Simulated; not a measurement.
# doublet PH+: levels of theory compared

Wanted: a comparison of 6 runs (U-revPBE/3-21G, U-wB97M-V/3-21G, UCAM-B3LYP/3-21G, U-r2SCAN/cc-pVDZ, U-wB97X/cc-pVDZ, UPBE/cc-pVDZ) of doublet PH+. 

The calculation is run with an electronic-structure code.

52 further runs of the same task are left out: 52 set aside as unsound or not needed.

### 1 Starting point

The species is PH+ (2 atoms), meant as a doublet with charge +1. SMILES of the parent species: `[PH]`. Geometry: relaxed at PBE0-D4/def2-TZVP. That shape belongs to the parent species and isn't relaxed for this state.

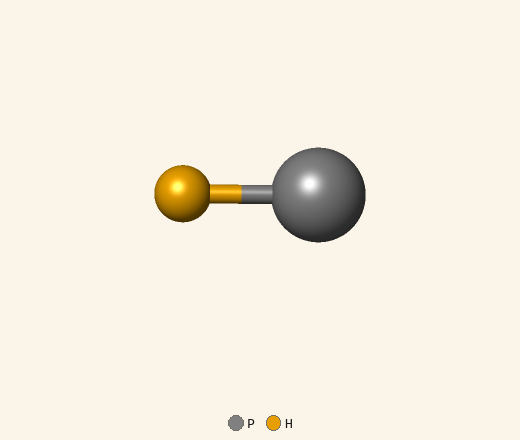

Viewed from a chosen angle; phosphorus grey, hydrogen amber.

### 2 A single-point energy at U-revPBE/3-21G (run 1)

molecule.yaml

```yaml
basis:
  gaussian:
    orbitals: 3-21G.json
crystal:
  periodic: [false, false, false]
  atoms:
    - symbol: P
      position_ang: [-0.000000, -0.000000, -0.014610]
    - symbol: H
      position_ang: [0.000000, 0.000000, 1.413680]
total_charge: 1
magnetization:
  spin_polarized: true
  initial_magnetization: 1
hamiltonian:
  xc: {name: revPBE}
accuracy: high
```

The basis set 3-21G is read from a file made from the Basis Set Exchange's data (not shown).

Run with:

```console
$ dft run molecule.yaml --threads 1 --pin off --max-ram 3480MiB --events-out events.jsonl --progress --plain --runs-dir runs
```

The log of the run:

```text
Warning: RAYON_NUM_THREADS=1 ignored (pool sized by the plan → 1); use --threads N
Functional definition: revPBE
  name "revPBE"
  parameter kappa = 1.245
  parameter beta = 0.06672455060314922
  exchange = pbe_x(kappa = kappa, mu = beta*pi^2/3)
  correlation = pbe_c(beta = beta)
276 factors; integrals over basis functions are off by at most 3.1e-9 eV
mean field evaluation 1: about -9243.1620 eV, gradient 5.6e0 eV
mean field evaluation 2: about -9243.3533 eV, gradient 2.5e0 eV
mean field evaluation 4: about -9243.3879 eV, gradient 1.1e-1 eV
mean field evaluation 8: about -9243.3781 eV, gradient 2.7e-4 eV
mean field evaluation 16: about -9243.3809 eV, gradient 4.9e-1 eV
mean field evaluation 32: about -9242.3421 eV, gradient 4.2e0 eV
mean field -9243.37808804 eV, -339.6878793487 hartree, gradient 3.3e-8 eV, S^2 0.750856; 2 other end points of the search recorded, 0 dependent functions left out
reference -9243.37809029 eV, -339.6878794313 hartree; 8, 7 occupied and 7, 8 virtual orbitals, 276 factors
Total energy: -9243.37809029 eV, -339.6878794313 hartree
```

Wall time 0.84 s (1 thread of Arm Neoverse V2, shared host).

### 3 The energy at U-wB97M-V/3-21G (run 2)

job.yaml

```yaml
crystal:
  periodic: [false, false, false]
  atoms:
    - {symbol: P, position_ang: [-0.000000, -0.000000, -0.014610]}
    - {symbol: H, position_ang: [0.000000, 0.000000, 1.413680]}
basis:
  gaussian: {orbitals: 3-21G.json}
total_charge: 1
magnetization: {spin_polarized: true, initial_magnetization: 1}
hamiltonian: {xc: {name: wB97M-V}}
accuracy: high
```

The basis set 3-21G is read from a file made from the Basis Set Exchange's data (not shown).

Run with:

```console
$ dft run job.yaml --threads 1 --pin off --max-ram 3480MiB --events-out events.jsonl --progress --plain --runs-dir runs
```

The log of the run (excerpt; [...] marks lines left out):

```text
Warning: RAYON_NUM_THREADS=1 ignored (pool sized by the plan → 1); use --threads N
Functional definition: wB97M-V
  name "wB97M-V"
[...]
  gx(w, u) = 1 - cx + cx01*u + cx10*w
  gss(w, u) = css00 + css04*u^4 + css10*w + css20*w^2 + css43*w^4*u^3
  gos(w, u) = cos00 + cos10*w + (cos20 + cos21*u)*w^2 + (cos60 + cos61*u)*w^6
[...]
      + integral(e_c_pw_mod_opposite_spin*gos(b97_w_opposite, b97_u_opposite)) + vv10(b, c)
276 factors; integrals over basis functions are off by at most 3.1e-9 eV
106 factors; integrals over basis functions are off by at most 1.9e-9 eV
[...]
mean field -9244.71371987 eV, -339.7369629132 hartree, gradient 3.7e-8 eV, S^2 0.750576; 0 other end points of the search recorded, 0 dependent functions left out
reference -9244.71372202 eV, -339.7369629920 hartree; 8, 7 occupied and 7, 8 virtual orbitals, 276 factors
Total energy: -9244.71372202 eV, -339.7369629920 hartree
```

Run time: 5.4 s. Hardware: 1 thread of Arm Neoverse V2, shared host; peak memory 0.26 GiB.

Runs 3 to 4 aren't shown in full; the table further down has their settings and results.

### 4 A single-point energy at U-wB97X/cc-pVDZ (run 5)

input.yaml

```yaml
crystal:
  periodic: [false, false, false]
  atoms:
    - symbol: P
      position_ang: [-0.000000, -0.000000, -0.014610]
    - symbol: H
      position_ang: [0.000000, 0.000000, 1.413680]
basis:
  gaussian: {orbitals: cc-pVDZ}
total_charge: 1
magnetization: {spin_polarized: true, initial_magnetization: 1}
hamiltonian: {xc: {name: wB97X}}
accuracy: high
```

Run with:

```console
$ dft run input.yaml --threads 1 --pin off --max-ram 3480MiB --events-out events.jsonl --progress --plain --runs-dir runs
```

The log of the run (excerpt; [...] marks lines left out):

```text
Warning: RAYON_NUM_THREADS=1 ignored (pool sized by the plan → 1); use --threads N
Functional definition: wB97X
  name "wB97X"
[...]
      + exact_x_lr(omega)
[...]
      + integral(e_c_pw_opposite_spin*poly(b97_u_opposite, 1, cos1, cos2, cos3, cos4))
411 factors; integrals over basis functions are off by at most 3.6e-9 eV
130 factors; integrals over basis functions are off by at most 1.9e-9 eV
[...]
mean field -9292.54628761 eV, -341.4947773556 hartree, gradient 6.5e-8 eV, S^2 0.753906; 1 other end points of the search recorded, 0 dependent functions left out
reference -9292.54628641 eV, -341.4947773115 hartree; 8, 7 occupied and 15, 16 virtual orbitals, 411 factors
Total energy: -9292.54628641 eV, -341.4947773115 hartree
```

It took 3.9 s on 1 thread of Arm Neoverse V2, shared host; peak memory 0.21 GiB.

### 5 The energy at UPBE/cc-pVDZ (run 6)

input.yaml

```yaml
basis:
  gaussian:
    orbitals: cc-pVDZ
crystal:
  periodic: [false, false, false]
  atoms:
    - symbol: P
      position_ang: [-0.000000, -0.000000, -0.014610]
    - symbol: H
      position_ang: [0.000000, 0.000000, 1.413680]
total_charge: 1
magnetization:
  spin_polarized: true
  initial_magnetization: 1
hamiltonian:
  xc: pbe
accuracy: high
```

Run with:

```console
$ dft run input.yaml --threads 1 --pin off --max-ram 3480MiB --events-out events.jsonl --progress --plain --runs-dir runs
```

The log of the run:

```text
Warning: RAYON_NUM_THREADS=1 ignored (pool sized by the plan → 1); use --threads N
Functional definition: PBE
  name "PBE"
  parameter kappa = 0.804
  parameter beta = 0.06672455060314922
  exchange = pbe_x(kappa = kappa, mu = beta*pi^2/3)
  correlation = pbe_c(beta = beta)
411 factors; integrals over basis functions are off by at most 3.6e-9 eV
mean field evaluation 1: about -9287.7940 eV, gradient 7.6e0 eV
mean field evaluation 2: about -9288.1818 eV, gradient 3.4e0 eV
mean field evaluation 4: about -9288.2800 eV, gradient 2.0e-1 eV
mean field evaluation 8: about -9288.2743 eV, gradient 3.5e-3 eV
mean field evaluation 16: about -9288.2743 eV, gradient 1.2e-8 eV
mean field evaluation 32: about -9288.0782 eV, gradient 1.5e0 eV
mean field -9288.27425066 eV, -341.3377828934 hartree, gradient 2.0e-8 eV, S^2 0.753495; 2 other end points of the search recorded, 0 dependent functions left out
reference -9288.27425263 eV, -341.3377829657 hartree; 8, 7 occupied and 15, 16 virtual orbitals, 411 factors
Total energy: -9288.27425263 eV, -341.3377829657 hartree
```

Run time: 1.2 s. Hardware: 1 thread of Arm Neoverse V2, shared host.

### 6 The series

| run | level | energy (Eh) | ⟨S²⟩ | wall time |
| --- | --- | --- | --- | --- |
| 1 | U-revPBE/3-21G | -339.687879 | 0.751 | 0.84 s |
| 2 | U-wB97M-V/3-21G | -339.736963 | 0.751 | 5.4 s |
| 3 | UCAM-B3LYP/3-21G | -339.758456 | 0.751 | 0.79 s |
| 4 | U-r2SCAN/cc-pVDZ | -341.467096 | 0.757 | 3.3 s |
| 5 | U-wB97X/cc-pVDZ | -341.494777 | 0.754 | 3.9 s |
| 6 | UPBE/cc-pVDZ | -341.337783 | 0.753 | 1.2 s |

### 7 What came out

```
           quantity          value
run 6: total energy  -341.33778 Eh
        run 6: ⟨S²⟩          0.753
```

What this shows: Totals of different functionals can't be ranked against each other. All runs together took 15 s, the longest 5.4 s.
